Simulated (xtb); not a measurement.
# Calculation of the molecule and its ions, with input and output: CH₅Cl₂FNSi₂ (part 1 of 2)

CH₅Cl₂FNSi₂, multiplicity 2, SMILES CN([SiH]Cl)[SiH](F)Cl, computed with GFN1-xTB (xtb 6.7.1).

The run did not end well. The geometry was optimised with GFN2-xTB.

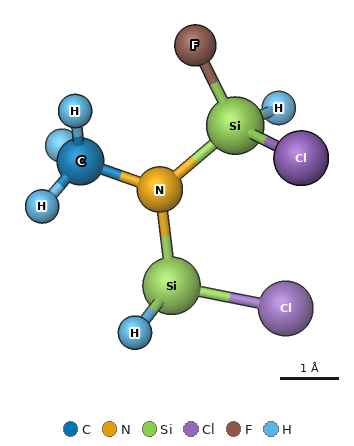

*The structure (ball-and-stick view, seen on its broad side).*

The input (struc.tmol):
```
$coord
      1.413042709689     -1.586935307677      2.082213627680  c
     -0.123229040587     -0.400565246637      0.129087191573  n
     -2.313856256037     -2.383303691117     -1.343122843078  si
     -4.475381689167     -0.275465377187     -3.676405483676  cl
      0.012680062296      2.834475803371     -0.308686762458  si
      2.313440516289      3.790526044342      1.431769895584  f
      0.919106095234      3.692562642041     -3.863223808356  cl
      0.377888533141     -1.701981834144      3.862278945294  h
      3.130595887100     -0.507807204209      2.395719191756  h
      1.925139592201     -3.492535131750      1.500537029259  h
     -0.853116858962     -4.254359321631     -2.754597080083  h
     -2.180630564251      4.181491482266      0.608510709391  h
$end
```

Machine: 1 thread of Intel Xeon @ 2.70GHz, 189 GiB of memory available, shared host.

Launched with:
```bash
xtb --vipea -u 1 --acc 0.1 -- struc.tmol > run.log
```

What the program printed:
```
* xtb version 6.7.1
   ID    Z sym.   atoms
    1    6 c      1
    2    7 n      2
    3   14 si     3, 5
    4   17 cl     4, 7
    5    9 f      6
    6    1 h      8-12

           -------------------------------------------------
          |                Calculation Setup                |
           -------------------------------------------------

          program call               : xtb --vipea -u 1 --acc 0.1 -- struc.tmol
          coordinate file            : struc.tmol
          omp threads                :                     1

           -------------------------------------------------
          |                 G F N 1 - x T B                 |
           -------------------------------------------------

      * Hamiltonian:
        H0-scaling (s, p, d)           1.850000    2.250000    2.000000
        zeta-weighting                 0.000000
      * Dispersion:
        s8                             2.400000
        a1                             0.630000
        a2                             5.000000
        s9                             0.000000
      * Repulsion:
        kExp                           1.500000
        rExp                           1.000000
      * Coulomb:
        alpha                          2.000000
        third order                    atomic
        anisotropic                    false
      * Halogen bond correction:
        rad-scale                      1.300000
        damping                        0.440000

          ...................................................
          :                      SETUP                      :
          :.................................................:
          :  # basis functions                  62          :
          :  # atomic orbitals                  58          :
          :  # shells                           28          :
          :  # electrons                        43          :
          :  # halogen bonds                     2          :
          :  max. iterations                   250          :
          :  Hamiltonian                  GFN1-xTB          :
          :  restarted?                      false          :
          :  GBSA solvation                  false          :
          :  PC potential                    false          :
          :  electronic temp.          300.0000000     K    :
          :  accuracy                    0.1000000          :
          :  -> integral cutoff          0.3500000E+02      :
          :  -> integral neglect         0.1000000E-08      :
          :  -> SCF convergence          0.1000000E-06 Eh   :
          :  -> wf. convergence          0.2000000E-05 e    :
          :  Broyden damping             0.4000000          :
          :  net charge                          0          :
          :  unpaired electrons                  1          :
          ...................................................

 iter      E             dE          RMSdq      gap      omega  full diag
   1    -25.6707020 -0.256707E+02  0.731E+00    3.80       0.0  T
   2    -25.6922303 -0.215282E-01  0.433E+00    3.61       1.0  T
   3    -25.6916015  0.628746E-03  0.631E-01    3.68       1.0  T
   4    -25.6941875 -0.258596E-02  0.185E-01    3.66       1.0  T
   5    -25.6943169 -0.129372E-03  0.354E-02    3.67       1.0  T
   6    -25.6943210 -0.410581E-05  0.150E-02    3.67       1.9  T
   7    -25.6943218 -0.838308E-06  0.651E-03    3.66       4.4  T
   8    -25.6943223 -0.466841E-06  0.158E-03    3.66      18.2  T
   9    -25.6943223 -0.983083E-08  0.194E-04    3.66     149.0  T
  10    -25.6943223 -0.290100E-09  0.706E-05    3.66     409.1  T
  11    -25.6943223 -0.595755E-10  0.185E-05    3.66    1563.2  T
  12    -25.6943223 -0.150635E-11  0.219E-06    3.66   13179.3  T

   *** convergence criteria satisfied after 12 iterations ***

         #    Occupation            Energy/Eh            Energy/eV
      -------------------------------------------------------------
         1        2.0000           -0.9088726             -24.7317
       ...           ...                  ...                  ...
        16        2.0000           -0.4746105             -12.9148
        17        2.0000           -0.4701061             -12.7922
        18        2.0000           -0.4653827             -12.6637
        19        2.0000           -0.4631960             -12.6042
        20        2.0000           -0.4326833             -11.7739
        21        2.0000           -0.4002162             -10.8904
        22        1.0000           -0.3080421              -8.3823 (HOMO)
        23                         -0.1733643              -4.7175 (LUMO)
        24                         -0.1528162              -4.1583
        25                         -0.1387573              -3.7758
        26                         -0.1247967              -3.3959
        27                         -0.1055272              -2.8715
       ...                                ...                  ...
        58                          1.5324217              41.6993
      -------------------------------------------------------------
                  HL-Gap            0.1346778 Eh            3.6648 eV
             Fermi-level           -0.2974162 Eh           -8.0931 eV

 SCC (total)                   0 d,  0 h,  0 min,  0.021 sec
 SCC setup                      ...        0 min,  0.000 sec (  0.542%)
 Dispersion                     ...        0 min,  0.000 sec (  0.248%)
 classical contributions        ...        0 min,  0.000 sec (  0.126%)
 integral evaluation            ...        0 min,  0.005 sec ( 24.096%)
 iterations                     ...        0 min,  0.006 sec ( 28.388%)
 molecular gradient             ...        0 min,  0.009 sec ( 45.358%)
 printout                       ...        0 min,  0.000 sec (  1.182%)

         :::::::::::::::::::::::::::::::::::::::::::::::::::::
         ::                     SUMMARY                     ::
         :::::::::::::::::::::::::::::::::::::::::::::::::::::
         :: total energy             -25.552825484092 Eh    ::
         :: gradient norm              0.038050469553 Eh/a0 ::
         :: HOMO-LUMO gap              3.664769722861 eV    ::
         ::.................................................::
         :: SCC energy               -25.694322301545 Eh    ::
         :: -> electrostatic           0.030653877850 Eh    ::
         :: repulsion energy           0.148290311674 Eh    ::
         :: dispersion energy         -0.006793494222 Eh    ::
         :: halogen bond corr.         0.000000000000 Eh    ::
         :: add. restraining           0.000000000000 Eh    ::
         :: total charge              -0.000000000000 e     ::
         :::::::::::::::::::::::::::::::::::::::::::::::::::::

           -------------------------------------------------
          |        vertical delta SCC IP calculation        |
           -------------------------------------------------

 iter      E             dE          RMSdq      gap      omega  full diag
   1    -25.2302744 -0.252303E+02  0.159E+00    2.51       0.0  T
   2    -25.2706526 -0.403782E-01  0.132E+00    1.70       1.0  T
   3    -25.2838436 -0.131911E-01  0.824E-01    2.04       1.0  T
   4    -25.2834574  0.386255E-03  0.329E-01    1.74       1.0  T
   5    -25.2848600 -0.140259E-02  0.123E-01    1.87       1.0  T
   6    -25.2849345 -0.745399E-04  0.337E-02    1.88       1.0  T
   7    -25.2849521 -0.176088E-04  0.108E-02    1.87       2.7  T
   8    -25.2849513  0.767708E-06  0.800E-03    1.86       3.6  T
   9    -25.2849528 -0.146143E-05  0.797E-04    1.87      36.2  T
  10    -25.2849528 -0.373501E-08  0.461E-04    1.87      62.6  T
  11    -25.2849528 -0.275962E-08  0.171E-04    1.87     169.3  T
  12    -25.2849528 -0.744333E-09  0.166E-05    1.87    1741.6  T
  13    -25.2849528 -0.210321E-11  0.746E-06    1.87    3869.6  T
     SCC iter.                  ...        0 min,  0.006 sec
     gradient                   ...        0 min,  0.010 sec
------------------------------------------------------------------------
empirical IP shift (eV):    4.8455
delta SCC IP (eV):    6.2940
------------------------------------------------------------------------
           -------------------------------------------------
          |        vertical delta SCC EA calculation        |
           -------------------------------------------------

 iter      E             dE          RMSdq      gap      omega  full diag
   1    -25.8191714 -0.258192E+02  0.299E+00    3.89       0.0  T
   2    -25.8974925 -0.783211E-01  0.230E+00    2.89       1.0  T
   3    -25.9064303 -0.893780E-02  0.161E+00    3.07       1.0  T
   4    -25.9086252 -0.219490E-02  0.697E-01    3.08       1.0  T
   5    -25.9109500 -0.232473E-02  0.482E-01    3.26       1.0  T
   6    -25.9116961 -0.746108E-03  0.278E-01    3.38       1.0  T
   7    -25.9121667 -0.470640E-03  0.202E-01    3.49       1.0  T
   8    -25.9137881 -0.162141E-02  0.228E-01    3.67       1.0  T
   9    -25.9097824  0.400577E-02  0.878E-01    3.28       1.0  T
  10    -25.9161594 -0.637706E-02  0.320E-01    3.75       1.0  T
  11    -25.9456422 -0.294828E-01  0.924E-01    3.77       1.0  T
  12    -25.9241385  0.215037E-01  0.557E-01    3.80       1.0  T
  13    -25.9249210 -0.782466E-03  0.577E-01    3.81       1.0  T
  14    -25.9198936  0.502733E-02  0.450E-01    3.79       1.0  T
  15    -25.9148343  0.505931E-02  0.268E-01    3.72       1.0  T
  16    -25.9128920  0.194229E-02  0.173E-01    3.60       1.0  T
  17    -25.9119334  0.958621E-03  0.171E-01    3.45       1.0  T
  18    -25.9115688  0.364576E-03  0.215E-01    3.38       1.0  T
  19    -25.9114716  0.972854E-04  0.234E-01    3.36       1.0  T
  20    -25.9117614 -0.289799E-03  0.187E-01    3.41       1.0  T
  21    -25.9123264 -0.565032E-03  0.155E-01    3.52       1.0  T
  22    -25.9141726 -0.184617E-02  0.231E-01    3.69       1.0  T
  23    -25.9179180 -0.374543E-02  0.385E-01    3.77       1.0  T
  24    -25.9373776 -0.194596E-01  0.811E-01    3.79       1.0  T
  25    -26.1900444 -0.252667E+00  0.246E+00    3.19       1.0  T
  26    -25.9620357  0.228009E+00  0.593E+00    3.36       1.0  T
  27   -201.2623536 -0.175300E+03  0.477E+01    0.28       1.0  T
  28   -179.7073410  0.215550E+02  0.586E+01    0.12       1.0  T
  29   -179.2789237  0.428417E+00  0.591E+01    0.11       1.0  T
  30   -178.8029062  0.476018E+00  0.596E+01    0.10       1.0  T
  31   -178.9268702 -0.123964E+00  0.595E+01    0.10       1.0  T
  32   -179.5358282 -0.608958E+00  0.588E+01    0.12       1.0  T
  33   -178.8227886  0.713040E+00  0.596E+01    0.10       1.0  T
  34   -180.9416718 -0.211888E+01  0.574E+01    0.16       1.0  T
  35   -176.8044385  0.413723E+01  0.618E+01    0.04       1.0  T
  36   -175.7096627  0.109478E+01  0.630E+01    0.02       1.0  T
  37   -177.1120728 -0.140241E+01  0.613E+01    0.05       1.0  T
  38   -171.9317671  0.518031E+01  0.653E+01    0.12       1.0  T
  39   -171.4019301  0.529837E+00  0.658E+01    0.14       1.0  T
  40   -176.2132951 -0.481136E+01  0.621E+01    0.02       1.0  T
  41   -185.9204637 -0.970717E+01  0.533E+01    0.30       1.0  T
  42   -202.6329716 -0.167125E+02  0.461E+01    0.21       1.0  T
  43   -175.3389755  0.272940E+02  0.654E+01    0.06       1.0  T
  44   -199.6129617 -0.242740E+02  0.493E+01    0.23       1.0  T
  45   -203.2933408 -0.368038E+01  0.465E+01    0.21       1.0  T
  46   -199.2010548  0.409229E+01  0.439E+01    0.19       1.0  T
  47   -166.3158245  0.328852E+02  0.776E+01    0.30       1.0  T
  48   -177.4916759 -0.111759E+02  0.442E+01    0.44       1.0  T
  49   -154.2472023  0.232445E+02  0.132E+02    1.66       1.0  T
  50   -126.7884314  0.274588E+02  0.435E+02   14.29       1.0  T
  51   -126.6728708  0.115561E+00  0.486E+02   16.15       1.0  T
  52   -126.5440668  0.128804E+00  0.557E+02   17.10       1.0  T
  53   -126.3876852  0.156382E+00  0.759E+02   19.51       1.0  T
  54   -126.5513356 -0.163650E+00  0.554E+02   17.21       1.0  T
  55   -126.2589702  0.292365E+00  0.108E+03   20.44       1.0  T
  56   -126.5039513 -0.244981E+00  0.606E+02   18.06       1.0  T
  57   -126.3042669  0.199684E+00  0.106E+03   21.46       1.0  T
  58   -126.4153246 -0.111058E+00  0.769E+02   19.99       1.0  T
  59   -126.3353014  0.800233E-01  0.954E+02   22.00       1.0  T
  60   -126.3432061 -0.790472E-02  0.892E+02   21.22       1.0  T
  61   -126.3146771  0.285290E-01  0.947E+02   21.90       1.0  T
  62   -126.3135007  0.117638E-02  0.944E+02   21.87       1.0  T
  63   -126.3144971 -0.996426E-03  0.946E+02   22.56       1.0  T
```

The xtb run behind this (12 atoms in its input) lasted 0.41 s of wall time on one thread of Intel Xeon at 2.7 GHz. The machine was shared with other jobs, which can slow a run.
